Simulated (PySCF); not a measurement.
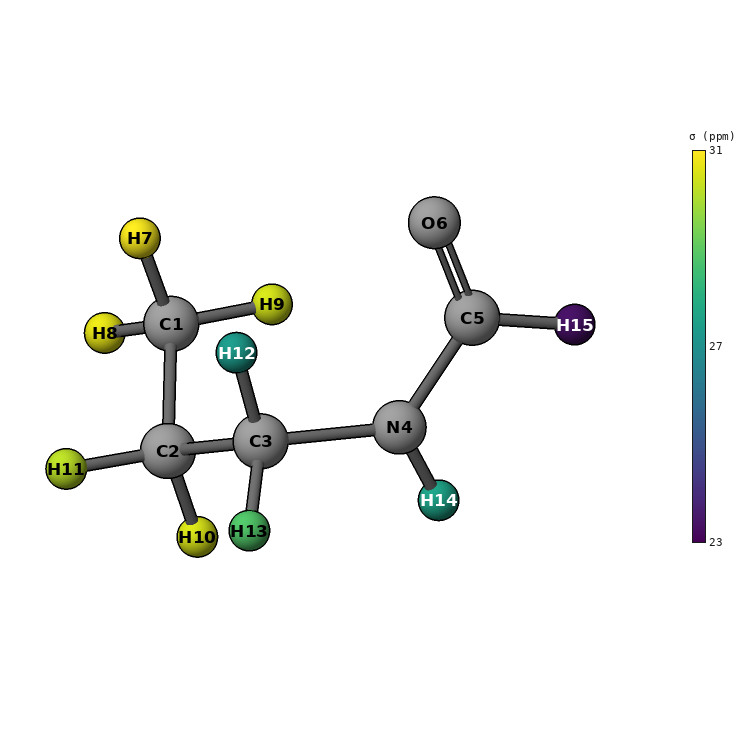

Atoms are coloured by their isotropic NMR shieldings (H only, the others grey). Geometry: an end point of a reaction path computed with GFN2-xTB. Level of theory: GIAO PBE0/pcSseg-1 NMR shielding, non-relativistic, gas phase (PySCF 2.14.0).

Which H atom is the most shielded (lowest chemical shift)?

H7 (30.88 ppm).

Which H atom is the least shielded (highest chemical shift)?

H15 (23.40 ppm).

How wide is the range of H shifts?

7.48 ppm.

List the isotropic NMR shieldings of the H atoms.

```json
{"atom": "H7", "σ (ppm)": "30.88"}
{"atom": "H8", "σ (ppm)": "30.70"}
{"atom": "H9", "σ (ppm)": "30.46"}
{"atom": "H10", "σ (ppm)": "30.53"}
{"atom": "H11", "σ (ppm)": "30.16"}
{"atom": "H12", "σ (ppm)": "27.34"}
{"atom": "H13", "σ (ppm)": "28.84"}
{"atom": "H14", "σ (ppm)": "27.60"}
{"atom": "H15", "σ (ppm)": "23.40"}
```

Run time: the PBE0/pcSseg-1 NMR shielding run behind this (15 atoms in its input) needed 54 s on one thread (processor not recorded).
